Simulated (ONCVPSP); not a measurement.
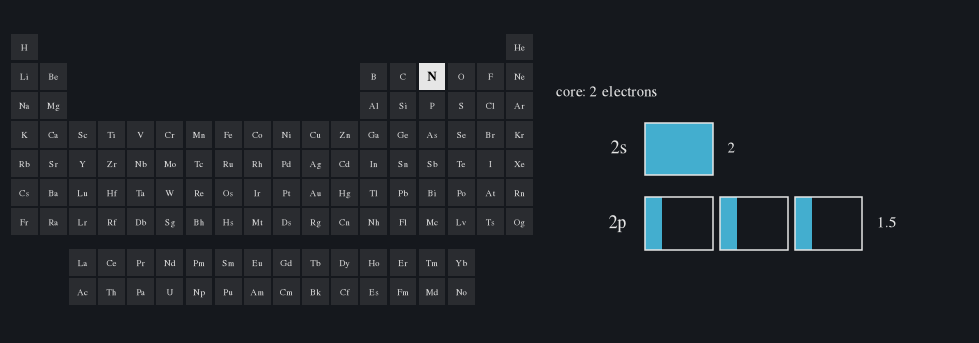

Figure 1. Left, the place of nitrogen in the periodic table; right, the valence shells of the reference configuration: a box for each of the 2l + 1 orbitals, shaded by the share of the shell that is filled, with the electron count at the right.

**Run report: N, pseudopotential generation**

System: nitrogen (N, Z = 7), core [He], reference valence 2s2 2p1.5 (an ion of charge +1.5), valence charge 5.
Method: ONCV potential, PBE, non-relativistic, made with ONCVPSP 4.0.1.

The input:
```
# ATOM AND REFERENCE CONFIGURATION
# atsym  z   nc   nv     iexc    psfile
  N 7.00    1    2        4      upf
#
#   n    l    f
    1    0    2.00
    2    0    2.00
    2    1    1.50
#
# PSEUDOPOTENTIAL AND OPTIMIZATION
# lmax
    1
#
#   l,   rc,      ep,       ncon, nbas, qcut
    0    1.10    0.00    3    7    5.40
    1    1.25    0.00    4    7    9.90
#
# LOCAL POTENTIAL
# lloc, lpopt,  rc(5),   dvloc0
    4    5    1.00    0.00
#
# VANDERBILT-KLEINMAN-BYLANDER PROJECTORs
# l, nproj, debl
    0    2    0.75
    1    2    2.50
#
# MODEL CORE CHARGE
# icmod, fcfact, rcfact
    0    0.00    0.00
#
# LOG DERIVATIVE ANALYSIS
# epsh1, epsh2, depsh
   -3.00    5.00    0.02
#
# OUTPUT GRID
# rlmax, drl
    6.00    0.01
#
# TEST CONFIGURATIONS
# ncnf
    4
# nvcnf
#   n    l    f
    2
    2    0    2.00
    2    1    3.00
#
    2
    2    0    2.00
    2    1    2.00
#
    2
    2    0    2.00
    2    1    1.00
#
    2
    2    0    1.00
    2    1    3.00
#
```

The log's header says scalar-relativistic, as this program prints it for non-relativistic runs too.

Hardware: 1 CPU thread, shared host.

Launched with:
```bash
oncvpspnr.x < N.dat > N.out
```

Output (extracts):
```
ONCVPSP  (Optimized Norm-Conservinng Vanderbilt PSeudopotential)
scalar-relativistic version 4.0.1

#   n    l    f        energy (Ha)
    1    0    2.00    -1.5137369E+01
    2    0    2.00    -1.4871647E+00
    2    1    1.50    -1.0560261E+00

Reference configufation results
  iterations    22
  all-electron total energy (Ha)   -5.34683417D+01

Begin loop to  construct optimized pseudo wave functions
and semi-local pseudopoentials for all angular momenta

WARNING wellstate: negative energy specified for n= 3 l=  0
WARNING scattering state with energy  0.25000000
WARNING will be used for the first projector

   Wellstate for l =  0  n =  4
     eigenvalue =   0.2500
     asymptotic potential =   0.7500
     half-point radius =  5.8398

Calculating optimized projector #   1

 for l=   0

    Fraction of norm inside rc  0.474471
    Optimizing pswf for qcut=   5.39 a_B^-1,  ecut=  14.53 Ha
    Residual kinetic energy error=  4.48D-03 Ha

    Energy error per electron        Cutoff
         Ha          eV             Ha
         0.01000     0.27211       11.31
         0.00100     0.02721       58.24
         0.00010     0.00272      125.92

Calculating optimized projector #   2

 for l=   0

    Fraction of norm inside rc  0.041784
    Optimizing pswf for qcut=   5.39 a_B^-1,  ecut=  14.53 Ha
    Residual kinetic energy error=  1.11D-03 Ha

    Energy error per electron        Cutoff
         Ha          eV             Ha
         0.01000     0.27211        3.83
         0.00100     0.02721       14.84
         0.00010     0.00272       38.21
         0.00001     0.00027      148.47

   Wellstate for l =  1  n =  4
     eigenvalue =   1.4440
     asymptotic potential =   1.9440
     half-point radius =  3.1423

Calculating optimized projector #   1

 for l=   1

    Fraction of norm inside rc  0.604235
    Optimizing pswf for qcut=   9.91 a_B^-1,  ecut=  49.09 Ha
    Residual kinetic energy error=  9.05D-06 Ha

    Energy error per electron        Cutoff
         Ha          eV             Ha
         0.01000     0.27211       26.63
         0.00100     0.02721       35.63
         0.00010     0.00272       42.48
         0.00001     0.00027       49.16

Calculating optimized projector #   2

 for l=   1

    Fraction of norm inside rc  0.070083
    Optimizing pswf for qcut=   9.91 a_B^-1,  ecut=  49.09 Ha
    Residual kinetic energy error=  2.36D-05 Ha

    Energy error per electron        Cutoff
         Ha          eV             Ha
         0.01000     0.27211       25.57
         0.00100     0.02721       36.24
         0.00010     0.00272       44.41
         0.00001     0.00027       59.64

Construct Vanderbilt / Kleinmman-Bylander projectors

B matrix Hermiticity error, ll=   0
   1   2    3.5391E-08

  Orthonormal projector coefficients  9.1501E+00  3.0935E+00

B matrix Hermiticity error, ll=   1
   1   2    2.5910E-09

  Orthonormal projector coefficients -4.3303E+00 -9.6212E-01

Pseudoatom total energy   -8.710143

Diagnostic tests using Vanderbilt-Kleinman-Bylander pseudopotentials
  1 or more projectors used as specified by nproj input data

   l    rcore       rmatch      e in        delta e   norm test  slope test

   0   1.1035545   1.1370608  -1.4871647   0.0001520   1.0000251   1.0004961
   0   1.1035545   1.1370608   0.2500000   0.0002107   1.0000377   1.0000377

   1   1.2512710   1.2892623  -1.0560261   0.0000000   1.0000000   1.0000000
   1   1.2512710   1.2892623   1.4439739   0.0000000   1.0000000   1.0000000

 Testing for bound ghosts
   n   l    E NL Schr. Eq   E Basis Diag.   E Cutoff

   1   0       -1.487013       -1.477901    153.58

   2   1       -1.056026       -1.050373    141.55

 Testing for highly-localized positive-energy ghosts
       l    <radius>/rc     E Basis Diag.   E Cutoff

Test configuration 0

   n   l     f        eae           eps        diff
   1   0  2.0000  -15.13736895
   2   0  2.0000   -1.48716466   -1.48701266    1.52D-04
   2   1  1.5000   -1.05602606   -1.05602606    0.00D+00

    Total energies and differences
      AE_ref= -5.34683417D+01  AE_tst= -5.34683417D+01  dif=  0.00D+00
      PS_ref= -8.71014277D+00  PS_tst= -8.71014277D+00  dif=  0.00D+00
      PSP excitation error=  0.00D+00

Test configuration 1

   n   l     f        eae           eps        diff
   1   0  2.0000  -14.12923920
   2   0  2.0000   -0.68198129   -0.67993776    2.04D-03
   2   1  3.0000   -0.26072515   -0.26168113   -9.56D-04

    Total energies and differences
      AE_ref= -5.34683417D+01  AE_tst= -5.44209729D+01  dif= -9.53D-01
      PS_ref= -8.71014277D+00  PS_tst= -9.66433148D+00  dif= -9.54D-01
      PSP excitation error=  1.56D-03

Test configuration 2

   n   l     f        eae           eps        diff
   1   0  2.0000  -14.75249381
   2   0  2.0000   -1.19191688   -1.19128691    6.30D-04
   2   1  2.0000   -0.76046786   -0.76160805   -1.14D-03

    Total energies and differences
      AE_ref= -5.34683417D+01  AE_tst= -5.39212953D+01  dif= -4.53D-01
      PS_ref= -8.71014277D+00  PS_tst= -9.16343479D+00  dif= -4.53D-01
      PSP excitation error=  3.38D-04

Test configuration 3

   n   l     f        eae           eps        diff
   1   0  2.0000  -15.56777800
   2   0  2.0000   -1.80531178   -1.80506014    2.52D-04
   2   1  1.0000   -1.37863810   -1.37579724    2.84D-03

    Total energies and differences
      AE_ref= -5.34683417D+01  AE_tst= -5.28607623D+01  dif=  6.08D-01
      PS_ref= -8.71014277D+00  PS_tst= -8.10318301D+00  dif=  6.07D-01
      PSP excitation error=  6.20D-04

Test configuration 4

   n   l     f        eae           eps        diff
   1   0  2.0000  -14.75900396
   2   0  1.0000   -1.19591573   -1.19452724    1.39D-03
   2   1  3.0000   -0.76395778   -0.76679282   -2.84D-03

    Total energies and differences
      AE_ref= -5.34683417D+01  AE_tst= -5.34895860D+01  dif= -2.12D-02
      PS_ref= -8.71014277D+00  PS_tst= -8.73479258D+00  dif= -2.46D-02
      PSP excitation error=  3.41D-03
```

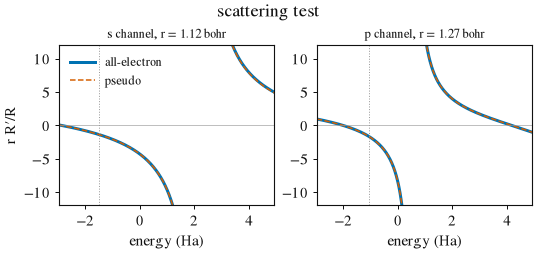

Figure 2. Logarithmic derivatives r R′/R at the test radius against energy, all-electron atom (solid) and pseudo-atom (dashed). Here R(r) is the radial function. The dotted line marks the reference energy of the channel. Not drawn: d: not judged; f: not judged.

- Zeros of the logarithmic derivative: s: all-electron -2.9 Ha, pseudo -2.9 Ha; p: all-electron -2.0 and 4.2 Ha, pseudo -2.0 and 4.2 Ha.
- Poles, where the radial function vanishes at the test radius: s: all-electron at 2.2 Ha, pseudo at 2.2 Ha; p: all-electron at 0.6 Ha, pseudo at 0.6 Ha.
- Ghost states: the plot shows none: pseudo and all-electron curves have the same branches in all channels drawn. The separate test gives: no bound ghost flagged; no localised positive-energy state flagged.

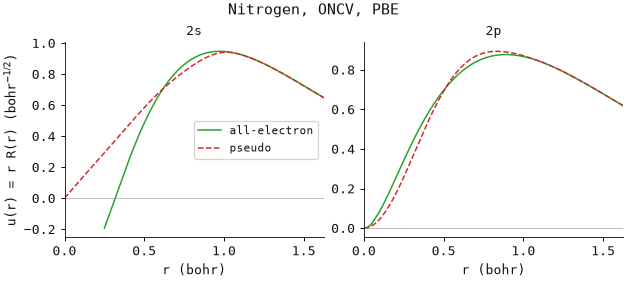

Figure 3. All-electron valence functions (solid) with their pseudo partners (dashed). The innermost oscillations of some all-electron curves aren't drawn. Reference configuration 2s2 2p1.5.

- Matching radii: 2s at 1.10 bohr; 2p at 1.25 bohr. The curves merge smoothly, so the plot gives these only roughly.
- Nodes of the pseudo-waves: 2s has no node; 2p has no node.

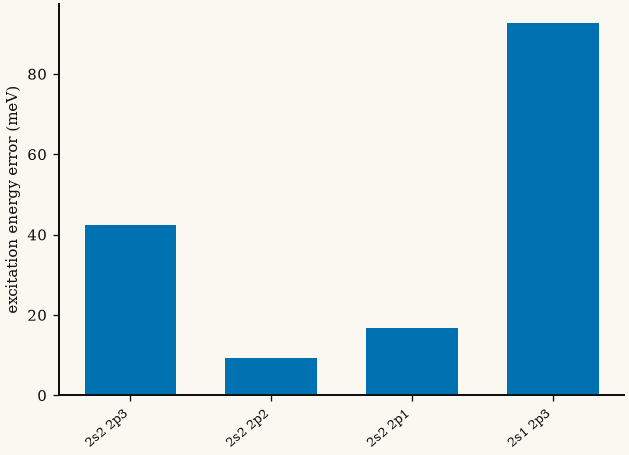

Figure 4. Errors, all-electron minus pseudo, of the energies of valence configurations relative to the unpolarised reference 2s2 2p1.5.

- Worst configuration: 2s1 2p3 (charge +1): the error is +93 meV on an all-electron energy of -0.58 eV relative to the reference, or 16 %.
- Errors in meV: 2s2 2p3: +42; 2s2 2p2: +9.2; 2s2 2p1: +17; 2s1 2p3: +93.

Summary:

- outcome: generated
- cutoffs needed: 58 Ha and 126 Ha (the cutoffs at which the residual kinetic energy of the hardest occupied pseudo-wave falls to 1 and 0.1 mHa per electron)
- ghost test: no bound ghost flagged; no localised positive-energy state flagged
- largest excitation error: +93 meV (all-electron minus pseudo) for 2s1 2p3, out of 4 test configurations
- range over which the phases arctan(r R′/R) at the test radius agree within 0.05 rad (a looser test near the poles than one of phase shifts): s: over the whole range computed; p: over the whole range computed; d: not judged, local potential alone; f: not judged, local potential alone
- wall time: 2.4 s

Remarks:

Warnings of the program, in the generation or the tests: wellstate: negative energy specified for n= 3 l= 0.
